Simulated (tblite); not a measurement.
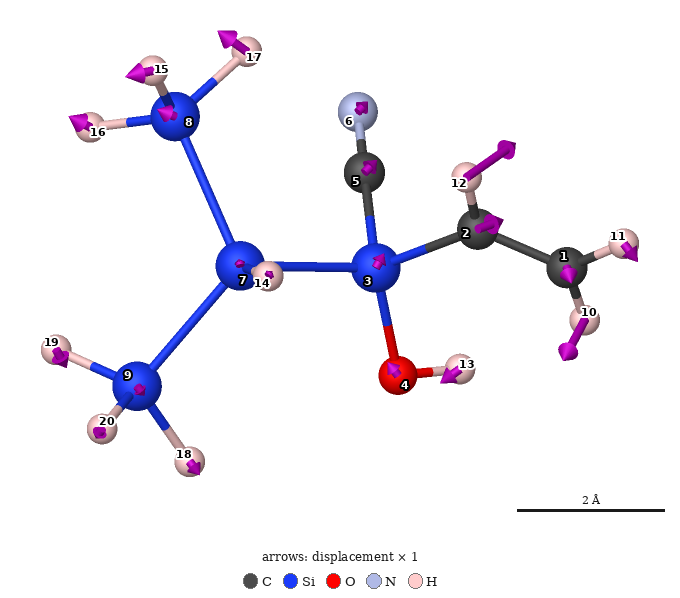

This is a relaxation of C$_{3}$H$_{11}$NOSi$_{4}$. The starting structure is drawn; purple arrows show the displacements, at their true length. The two geometries are superimposed by the best rigid fit.

A ball-and-stick model, seen face on.

Theory: tblite, GFN2-xTB geometry optimisation, gas phase. 

**Atoms of which element are displaced furthest, and by how much?**

Hydrogen: up to 1.23 Å, against 0.51 Å for carbon.

**What did the optimiser do to the structure, and how much energy did it gain?**

The atom that moves furthest after the best rigid fit is H12 (1.23 Å). Largest moves by element: H 1.23 Å, C 0.51 Å, Si 0.31 Å, O 0.24 Å, N 0.22 Å. Among the contacts that change: Si7–Si9 2.229 → 2.333 Å, Si3–Si7 2.223 → 2.326 Å, Si7–Si8 2.241 → 2.332 Å, O4–H13 1.011 → 0.955 Å. Among the angles between lasting bonds that change: C2–Si3–Si7 105.8° → 121.2°, Si3–O4–H13 108.5° → 123.1°, O4–Si3–Si7 114.2° → 102.1°. Among other motions, groups turn about C2–Si3 by about 40°. Over 122 geometry steps the energy falls by 16.5 kcal/mol. The run took 3 s on 1 thread of Arm Neoverse N1, with other jobs on the host.
